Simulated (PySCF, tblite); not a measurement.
# C₅H₁₁B₂BrO: geometry, infrared bands and NMR shifts

What infrared bands and NMR shifts should C₅H₁₁B₂BrO (`C=C[C@@H](OBBr)B(C)C`) show?

Computed with tblite 0.8.0 and PySCF 2.14.0, with density-fitted response routines of our own, on a single molecule in the gas phase. Atoms are numbered from 0 throughout.

## 1. Starting geometry

20 atoms, charge 0, multiplicity 1; geometry from: force field or distance geometry start.

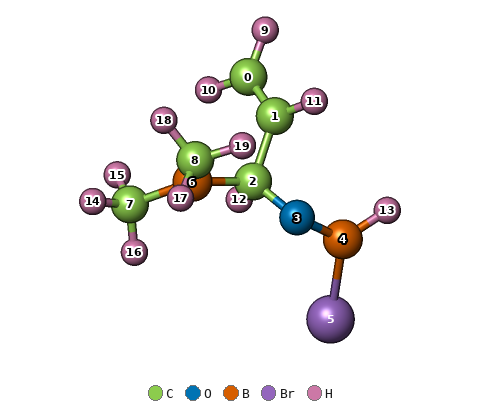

As it starts; carbon green, oxygen blue, boron orange, bromine purple, hydrogen pink, atoms numbered; sticks join atoms by distance.

## 2. Optimising the geometry with GFN2-xTB

Job settings and geometry (Å):

```
{"job": {"kind": "relax", "xc": "GFN2-xTB", "basis": "xTB"}, "charge": 0, "multiplicity": 1}
C     -0.283000     2.443900    -0.230800
C      0.404800     1.514700     0.407300
C      0.606900     0.118600    -0.149000
O      1.639700    -0.547600     0.514400
B      2.948500    -0.178300    -0.037300
Br     3.738200    -1.251300    -1.536400
B     -0.747300    -0.717900     0.054000
C     -1.551200    -1.240500    -1.204000
C     -1.281500    -1.042200     1.524800
H     -0.410500     3.434000     0.207100
H     -0.757500     2.232400    -1.190600
H      0.857800     1.755400     1.375100
H      0.766800     0.184500    -1.246100
H      3.549100     0.740000     0.399800
H     -2.461400    -1.797700    -0.881800
H     -1.873600    -0.379700    -1.816900
H     -0.907300    -1.911000    -1.806800
H     -1.342200    -2.143400     1.666500
H     -2.298900    -0.598100     1.653600
H     -0.602600    -0.605100     2.293900
```

The run is started by

```sh
$ OMP_NUM_THREADS=1 python probes_run.py task.json out
```

This one command runs all jobs of the session in turn.

The program printed:

```text
step      E/eV     max force
  0    -732.56600    4.044
  1    -732.92881    1.956
  2    -733.05663    1.909
  3    -733.11247    0.717
  4    -733.14315    0.404
  5    -733.15229    0.358
  6    -733.16330    0.296
  7    -733.17766    0.304
  8    -733.18894    0.346
  9    -733.20229    0.306
 10    -733.21275    0.327
 11    -733.22606    0.410
 12    -733.24336    0.463
 13    -733.26693    0.516
 14    -733.29494    0.423
 15    -733.32414    0.382
 16    -733.34869    0.344
 17    -733.36979    0.312
 18    -733.38888    0.308
 19    -733.40440    0.287
 20    -733.41783    0.510
 21    -733.43586    0.386
 22    -733.46188    0.381
 23    -733.48917    0.587
 24    -733.53206    0.771
 25    -733.58451    0.787
 26    -733.64995    0.597
 27    -733.71331    0.488
 28    -733.76208    0.508
 29    -733.78488    1.181
 30    -733.80906    0.378
 31    -733.83763    0.385
 32    -733.86314    0.281
 33    -733.88150    0.247
 34    -733.89360    0.303
 35    -733.90843    0.386
 36    -733.92069    0.281
 37    -733.93107    0.221
 38    -733.93815    0.214
 39    -733.94820    0.274
 40    -733.95755    0.283
 41    -733.96608    0.207
 42    -733.97434    0.196
 43    -733.98247    0.292
 44    -733.99008    0.320
 45    -733.99760    0.260
 46    -734.00463    0.186
 47    -734.00989    0.149
 48    -734.01334    0.136
 49    -734.01572    0.111
 50    -734.01747    0.089
 51    -734.01878    0.079
 52    -734.01976    0.075
 53    -734.02055    0.069
 54    -734.02133    0.070
 55    -734.02222    0.066
 56    -734.02320    0.074
 57    -734.02412    0.076
 58    -734.02490    0.063
 59    -734.02560    0.060
 60    -734.02632    0.058
 61    -734.02700    0.066
 62    -734.02751    0.044
 63    -734.02788    0.043
 64    -734.02823    0.038
 65    -734.02870    0.054
 66    -734.02936    0.082
 67    -734.03017    0.086
 68    -734.03102    0.061
 69    -734.03187    0.066
 70    -734.03282    0.068
 71    -734.03404    0.098
 72    -734.03554    0.116
 73    -734.03703    0.091
 74    -734.03828    0.076
 75    -734.03939    0.076
 76    -734.04063    0.093
 77    -734.04214    0.104
 78    -734.04373    0.090
 79    -734.04513    0.076
 80    -734.04640    0.089
 81    -734.04775    0.089
 82    -734.04925    0.096
 83    -734.05045    0.072
 84    -734.05064    0.116
 85    -734.05180    0.081
 86    -734.05236    0.067
 87    -734.05328    0.081
 88    -734.05406    0.107
 89    -734.05510    0.087
 90    -734.05624    0.085
 91    -734.05754    0.084
 92    -734.05896    0.076
 93    -734.06025    0.077
 94    -734.06125    0.110
 95    -734.06177    0.092
 96    -734.06253    0.065
 97    -734.06318    0.065
 98    -734.06433    0.070
 99    -734.06620    0.069
100    -734.06823    0.092
101    -734.07012    0.091
102    -734.07255    0.084
103    -734.07481    0.096
104    -734.07748    0.119
105    -734.08022    0.117
106    -734.08145    0.183
107    -734.07995    0.409
108    -734.08498    0.077
109    -734.08612    0.076
110    -734.08789    0.103
111    -734.08867    0.056
112    -734.08932    0.061
113    -734.08984    0.061
114    -734.09052    0.077
115    -734.09111    0.075
116    -734.09170    0.052
117    -734.09222    0.053
118    -734.09261    0.045
119    -734.09288    0.031
120    -734.09307    0.029
121    -734.09322    0.043
122    -734.09335    0.029
123    -734.09348    0.030
124    -734.09360    0.024
125    -734.09370    0.024
126    -734.09378    0.022
127    -734.09394    0.024
128    -734.09411    0.027
129    -734.09433    0.034
130    -734.09459    0.045
131    -734.09494    0.050
132    -734.09542    0.049
133    -734.09602    0.050
134    -734.09663    0.051
135    -734.09716    0.059
136    -734.09766    0.060
137    -734.09821    0.057
138    -734.09875    0.053
139    -734.09922    0.050
140    -734.09948    0.089
141    -734.09999    0.076
142    -734.10047    0.067
143    -734.10158    0.050
144    -734.10208    0.050
145    -734.10277    0.069
146    -734.10318    0.061
147    -734.10349    0.050
148    -734.10371    0.038
149    -734.10397    0.033
150    -734.10419    0.036
151    -734.10427    0.025
152    -734.10432    0.020
153    -734.10437    0.013
154    -734.10440    0.011
155    -734.10442    0.006
```

Step by step: (not every step is listed)

```csv
step,energy from step 0 (eV),largest force (eV/Å)
0,0.0000,4.0442
1,-0.3628,1.9555
2,-0.4906,1.9094
3,-0.5465,0.7168
4,-0.5771,0.4040
5,-0.5863,0.3582
6,-0.5973,0.2955
7,-0.6117,0.3041
8,-0.6229,0.3455
22,-0.8959,0.3807
36,-1.3547,0.2805
50,-1.4515,0.0885
64,-1.4622,0.0383
78,-1.4777,0.0902
92,-1.4930,0.0761
106,-1.5154,0.1829
120,-1.5271,0.0293
134,-1.5306,0.0505
148,-1.5377,0.0381
150,-1.5382,0.0365
151,-1.5383,0.0246
152,-1.5383,0.0201
153,-1.5384,0.0131
154,-1.5384,0.0111
155,-1.5384,0.0062
```

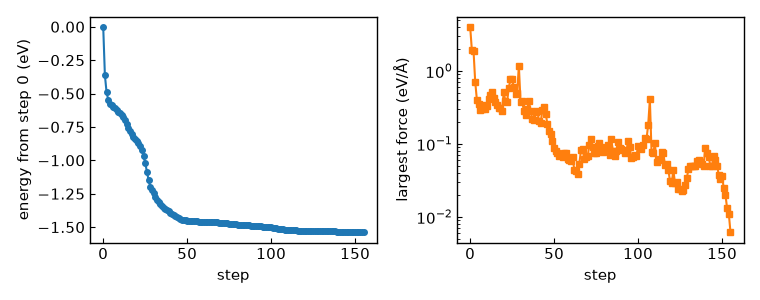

Energy and largest force along the relaxation.

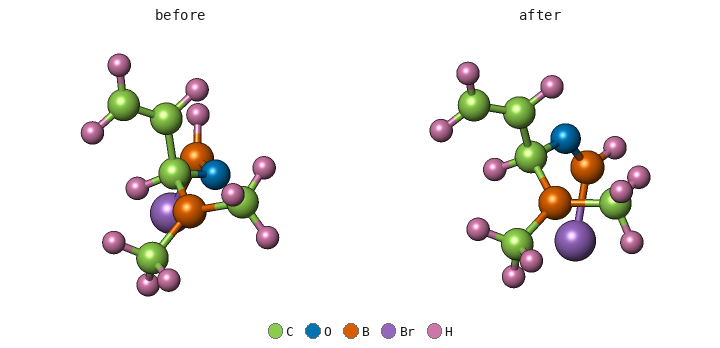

The geometry before (left) and after (right).

Close pairs (by a distance rule), those that changed most:

```csv
bond,before (Å),after (Å),change (Å)
O3–B4,1.468,1.302,-0.166
B4–Br5,2.006,1.907,-0.098
C2–O3,1.397,1.436,+0.039
C7–H14,1.115,1.087,-0.028
B6–C8,1.598,1.572,-0.026
C8–H18,1.118,1.091,-0.026
C8–H19,1.115,1.090,-0.026
C8–H17,1.112,1.089,-0.023
```

The next job starts from the end point, and lists it.

## 3. Harmonic vibrations with GFN2-xTB

Job settings and geometry (Å):

```
{"job": {"kind": "ir", "xc": "GFN2-xTB", "basis": "xTB"}, "charge": 0, "multiplicity": 1}
C     -0.721824     2.643764    -0.560869
C     -0.028211     1.833008     0.217066
C      0.630293     0.564710    -0.245566
O      1.856389     0.392255     0.480988
B      2.633216    -0.651000     0.423143
Br     2.227006    -2.144036    -0.691940
B     -0.437015    -0.614840    -0.000021
C     -1.429254    -0.970722    -1.160418
C     -0.531241    -1.311904     1.405406
H     -1.203051     3.525017    -0.174011
H     -0.840957     2.457815    -1.615661
H      0.084930     2.029621     1.274133
H      0.887921     0.657143    -1.308820
H      3.611052    -0.672409     1.066422
H     -2.377132    -1.372570    -0.812151
H     -1.634881    -0.135147    -1.825489
H     -0.972728    -1.748375    -1.774676
H     -0.639839    -2.391817     1.313566
H     -1.430350    -0.965096     1.917437
H      0.310529    -1.114738     2.068426
```

The program printed:

```text
mode    cm-1     km/mol
  1      35.0      2.59
  2      65.6      1.26
  3      71.1      2.86
  4      88.9      2.13
  5     101.9      0.54
  6     119.7      1.57
  7     150.7      2.08
  8     170.7      1.28
  9     207.7      2.64
 10     288.7      0.63
 11     295.1      8.99
 12     351.9      7.98
 13     385.4      2.51
 14     486.1      4.10
 15     495.7      7.54
 16     596.7      8.37
 17     646.3     22.89
 18     702.5     59.99
 19     721.6     39.17
 20     754.2      1.27
 21     845.1    134.75
 22     851.1     10.68
 23     875.6     35.44
 24     886.7     17.78
 25     921.0      9.88
 26     972.4      6.10
 27    1016.4     19.87
 28    1072.0    178.22
 29    1094.3     42.05
 30    1128.0    127.38
 31    1147.2     41.45
 32    1200.4     73.13
 33    1259.0     30.64
 34    1295.8     26.91
 35    1366.8    362.62
 36    1380.4     65.16
 37    1388.1     39.18
 38    1410.7     15.01
 39    1470.8      2.37
 40    1480.9      1.43
 41    1485.6      1.85
 42    1490.9      3.20
 43    1701.7     22.47
 44    2641.9    111.01
 45    2887.8     29.38
 46    2988.9     20.01
 47    2998.6     22.03
 48    3010.9     31.07
 49    3022.5     10.21
 50    3035.5     22.56
 51    3043.9     20.40
 52    3073.1     16.54
 53    3102.2     19.09
 54    3131.8     40.80
```

Which atoms move in the most intense modes:

| cm⁻¹ | km/mol | atoms |
| --- | --- | --- |
| 702 | 60.0 | H13 25 %, B4 12 %, H18 11 %, C2 11 % |
| 845 | 134.8 | B6 22 %, H18 17 %, H16 13 %, H19 12 % |
| 1072 | 178.2 | H13 68 %, O3 12 % |
| 1128 | 127.4 | B6 54 %, C2 11 % |
| 1200 | 73.1 | B6 39 %, H12 36 % |
| 1367 | 362.6 | B4 48 %, O3 43 % |
| 1380 | 65.2 | H16 27 %, H15 21 %, H14 18 %, C7 14 % |
| 2642 | 111.0 | H13 92 % |

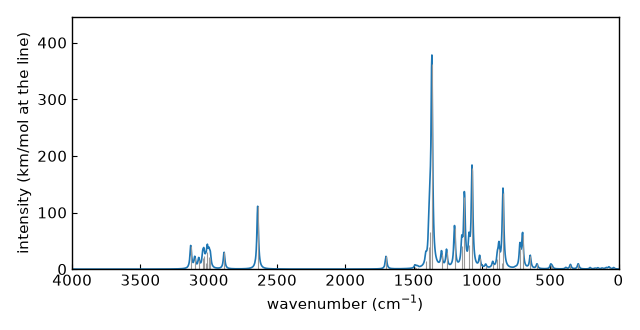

The infrared spectrum from these modes, unscaled. Lines are broadened to a width of 14 cm⁻¹ (Lorentzian).

## 4. NMR shieldings: PBE0/pcSseg-1

Same as in step 3 but for these lines:

```diff
@@ -1,2 +1,2 @@
-{"job": {"kind": "ir", "xc": "GFN2-xTB", "basis": "xTB"}, "charge": 0, "multiplicity": 1}
+{"job": {"kind": "nmr", "xc": "PBE0", "basis": "pcSseg-1"}, "charge": 0, "multiplicity": 1}
 C     -0.721824     2.643764    -0.560869
```

Method: GIAO PBE0/pcSseg-1 NMR shielding, non-relativistic, gas phase.

The program printed:

```text
coarse grid: 75968 points
cycle   1  E = -2895.1785245071  dE = -1.922e-01  |g| = 9.705e-01  |ddm| = 4.014e+00
cycle   2  E = -2895.0819153484  dE =  9.661e-02  |g| = 1.068e+00  |ddm| = 1.198e+00
cycle   3  E = -2895.2736157568  dE = -1.917e-01  |g| = 3.099e-01  |ddm| = 9.116e-01
cycle   4  E = -2895.2894962812  dE = -1.588e-02  |g| = 7.550e-02  |ddm| = 2.427e-01
cycle   5  E = -2895.2907187324  dE = -1.222e-03  |g| = 1.960e-02  |ddm| = 7.406e-02
cycle   6  E = -2895.2907943969  dE = -7.566e-05  |g| = 8.592e-03  |ddm| = 2.128e-02
cycle   7  E = -2895.2908129148  dE = -1.852e-05  |g| = 1.150e-03  |ddm| = 7.775e-03
cycle   8  E = -2895.2908131886  dE = -2.738e-07  |g| = 2.752e-04  |ddm| = 1.159e-03
final grid: 161832 points
cycle   9  E = -2895.2907870214  dE = -9.520e-08  |g| = 3.510e-04  |ddm| = 2.737e-03
cycle  10  E = -2895.2907870118  dE =  9.592e-09  |g| = 4.168e-04  |ddm| = 7.610e-04
cycle  11  E = -2895.2907870482  dE = -3.635e-08  |g| = 3.052e-05  |ddm| = 4.016e-04
cycle  12  E = -2895.2907870484  dE = -1.774e-10  |g| = 1.250e-05  |ddm| = 2.969e-05
converged SCF energy = -2895.2907870484

GIAO shielding tensors (ppm)
atom      isotropic    diamagn.    paramagn.     s11        s22        s33       span
  0 C       63.883     254.465    -190.582    -47.687     73.246    166.090    213.777
  1 C       45.313     256.000    -210.687    -68.066     56.681    147.324    215.390
  2 C       97.115     250.460    -153.346     79.232     92.178    119.934     40.702
  3 O       98.632     394.303    -295.671    -79.890    104.228    271.557    351.447
  4 B       64.024     194.003    -129.979     45.396     54.784     91.892     46.496
  5 Br    2286.602    3127.790    -841.187   1763.905   2525.175   2570.727    806.822
  6 B       21.082     191.116    -170.034    -44.072     -9.918    117.235    161.307
  7 C      176.312     254.092     -77.780    159.246    180.690    189.001     29.755
  8 C      176.340     253.606     -77.266    154.001    181.973    193.046     39.045
  9 H       26.214      28.684      -2.470     23.392     25.091     30.160      6.767
 10 H       26.084      32.058      -5.974     22.483     25.094     30.676      8.193
 11 H       25.502      32.115      -6.613     23.591     24.221     28.694      5.103
 12 H       26.471      33.886      -7.415     23.717     25.131     30.567      6.850
 13 H       26.120      28.484      -2.364     22.220     24.661     31.480      9.260
 14 H       30.797      31.298      -0.502     26.684     29.292     36.414      9.730
 15 H       30.746      33.107      -2.362     26.554     29.977     35.706      9.152
 16 H       30.627      31.106      -0.479     26.471     29.496     35.915      9.444
 17 H       30.738      30.804      -0.065     27.825     29.102     35.287      7.462
 18 H       31.243      30.978       0.265     27.242     28.145     38.342     11.100
 19 H       30.576      32.700      -2.124     26.984     31.185     33.558      6.574
```

Run time: 70 s. Hardware: 1 thread of Arm Neoverse V1, shared host; peak memory 1 GiB.

Shifts follow as δ = σ(reference) − σ, with reference shieldings (ppm) from runs at the same level and on the same kind of geometry: ¹H TMS 31.72, ¹³C TMS 186.9, ¹⁷O H2O 336.1, ¹¹B BF3·OEt2 100.1, ⁷⁹Br HBr 2622. The references are single molecules in the gas phase, so shifts against H2O, NH3, PH3, H3PO4 or CFCl3 are not on the usual liquid scales and can be off by tens of ppm. Atoms listed in one row are averaged.

```
                       atoms                                      environment  σ (ppm)  δ (ppm)  δ scaled to CDCl3
                          C1                                        alkene CH     45.3    141.6              136.3
                          C0                             terminal =CH2 carbon     63.9    123.0              118.2
                          C2                 allylic sp3 CH bonded to B and O     97.1     89.8               85.7
                      C7, C8                        methyl carbon bonded to B    176.3     10.6                8.4
                         H11                         hydrogen on an alkene CH    25.50     6.21               5.96
                         H10               hydrogen on a terminal =CH2 carbon    26.08     5.63               5.42
                         H13              hydrogen on a boron bonded to Br, O    26.12     5.60                  –
                          H9               hydrogen on a terminal =CH2 carbon    26.21     5.50               5.29
                         H12  hydrogen on an allylic sp3 CH bonded to B and O    26.47     5.25               5.05
H14, H15, H16, H17, H18, H19          hydrogen on a methyl carbon bonded to B    30.79     0.93               0.98
                          O3                            oxygen bonded to C, B     98.6    237.4                  –
                          B6                              boron bonded to 3 C     21.1     79.0                  –
                          B4                         boron bonded to Br, O, H     64.0     36.0                  –
                         Br5                              bromine bonded to B     2287      335                  –
```

The scaled column applies a straight-line fit of computed shieldings to shifts measured in CDCl3, with any fitted terms for Cl, Br or S neighbours (root-mean-square error 0.16 ppm for H, 1.9 ppm for C).

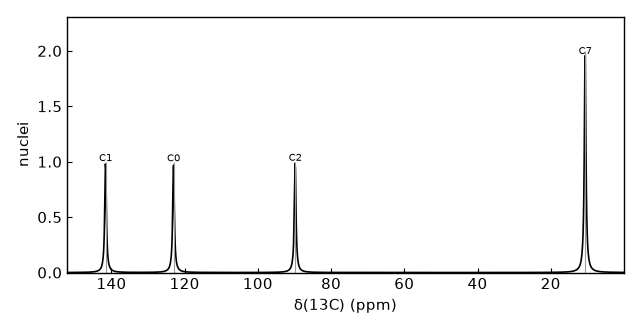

¹³C lines at the computed shifts, without couplings. Lines are broadened to a width of 0.52 ppm (Lorentzian).

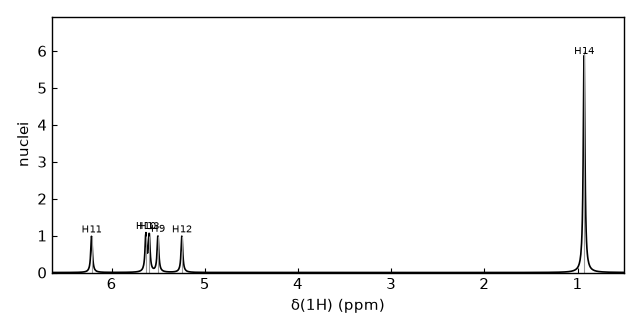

¹H lines at the computed shifts, without couplings. Lines are broadened to a width of 0.02 ppm (Lorentzian).

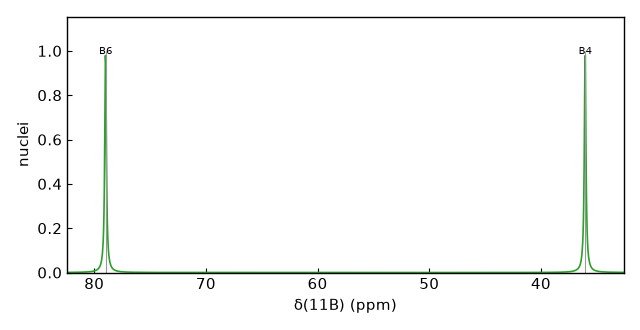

¹¹B lines at the computed shifts, without couplings. Lines are broadened to a width of 0.17 ppm (Lorentzian).

Charges from the same density, by scheme (e):

| atoms | Mulliken | IAO | Hirshfeld | ESP fit |
| --- | --- | --- | --- | --- |
| C0 | -0.12 | -0.32 | -0.09 | -0.41 |
| C1 | -0.25 | -0.12 | -0.04 | -0.14 |
| C2 | -0.03 | -0.05 | -0.02 | 0.09 |
| O3 | -0.45 | -0.34 | -0.15 | -0.31 |
| B4 | 0.39 | 0.14 | 0.16 | 0.24 |
| Br5 | -0.27 | -0.06 | -0.03 | -0.16 |
| B6 | 0.38 | 0.32 | 0.18 | 0.66 |
| C7, C8 | -0.48 | -0.57 | -0.20 | -0.81 |

Hirshfeld charges:

C0 -0.09; C1 -0.04; C2 -0.02; O3 -0.15; B4 0.16; Br5 -0.03; B6 0.18; C7 -0.20; C8 -0.20; H9 0.05; H10 0.05; H11 0.05; H12 0.04; H13 -0.05; H14 0.04; H15 0.04; H16 0.05; H17 0.04; H18 0.05; H19 0.03

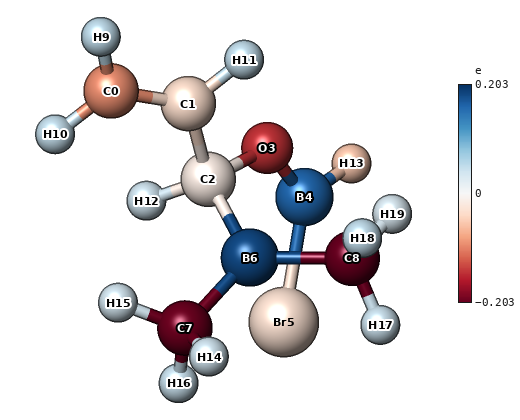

Hirshfeld charges, as colours on the atoms.

Mayer bond orders: C0–C1 1.96, C1–C2 1.03, C2–O3 0.77, O3–B4 1.33, B4–Br5 1.00, C2–B6 0.90, B6–C7 1.07, B6–C8 1.10.

Orbitals, density, ELF and potential are computed afterwards from the orbital file.

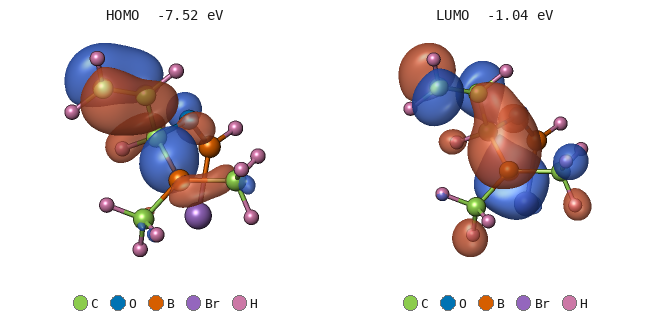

PBE0/pcSseg-1 orbitals near the gap, drawn at the value that encloses 70 % of each; the two colours are the two signs.

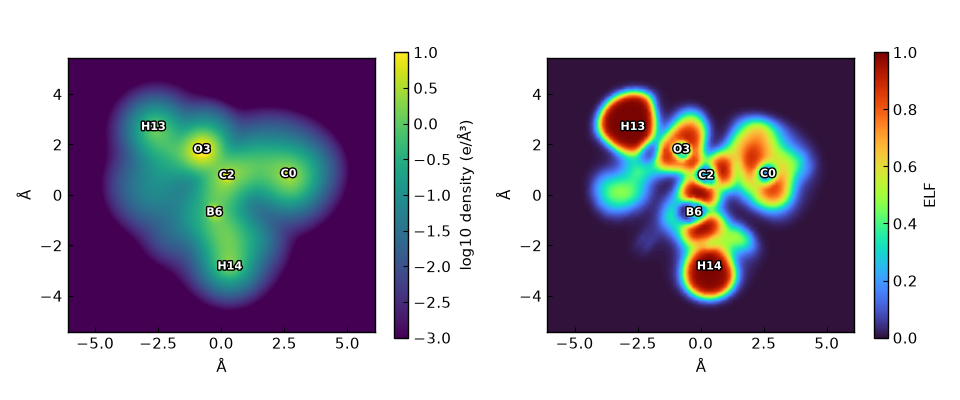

Density (left) and ELF (right) in a plane through or near 6 of the atoms.

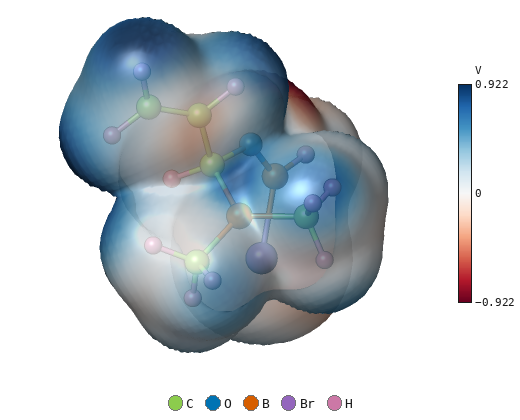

The potential that a unit positive charge feels on the 0.002 e/bohr³ surface, from -0.92 V near O3 to 0.92 V near H10.

## 5. Summary of results

| quantity | value |
| --- | --- |
| strongest single infrared mode (GFN2-xTB) | 1367 cm⁻¹, 363 km/mol |
| zero-point energy (GFN2-xTB) | 96.4 kcal/mol |
| ¹³C shifts against TMS (PBE0/pcSseg-1, means over atoms taken as alike) | 141.6, 123.0, 89.8, 10.6 ppm |
| ¹H shifts against TMS (PBE0/pcSseg-1, means over atoms taken as alike) | 6.21, 5.63, 5.60, 5.50, 5.25, 0.93 ppm |
| ¹⁷O shifts against H2O (PBE0/pcSseg-1) | 237.4 ppm |
| ¹¹B shifts against BF3·OEt2 (PBE0/pcSseg-1) | 79.0, 36.0 ppm |
| ⁷⁹Br shifts against HBr (PBE0/pcSseg-1) | 335 ppm |
| surface potential, least and greatest | -0.92 V and 0.92 V |

Over 155 steps the energy fell by 1.538 eV; of the close pairs, O3–B4 changed most, 1.468 to 1.302 Å. No mode is imaginary among the 54: a minimum at this level. The strongest single mode, at 1367 cm⁻¹, moves mainly B4 and O3. GFN2-xTB is a fitted tight-binding method: band positions and strengths are rough. Its intensities can rank the bands wrongly. C1 (alkene CH) lies farthest downfield among carbon, at 141.6 ppm; the olefinic region. H11 (hydrogen on an alkene CH) lies farthest downfield among hydrogen, at 6.21 ppm; olefinic region. At PBE0/pcSseg-1: The largest span, 807 ppm, is at Br5, where the paramagnetic term is -841 ppm. At PBE0/pcSseg-1, counted by nearest atom on the grid, the HOMO lies on C0 27 %; C1 20 %, the LUMO on B6 39 %; C0 13 %. Spin-orbit coupling is left out, which matters for shieldings and couplings at and beside the heavy atoms.
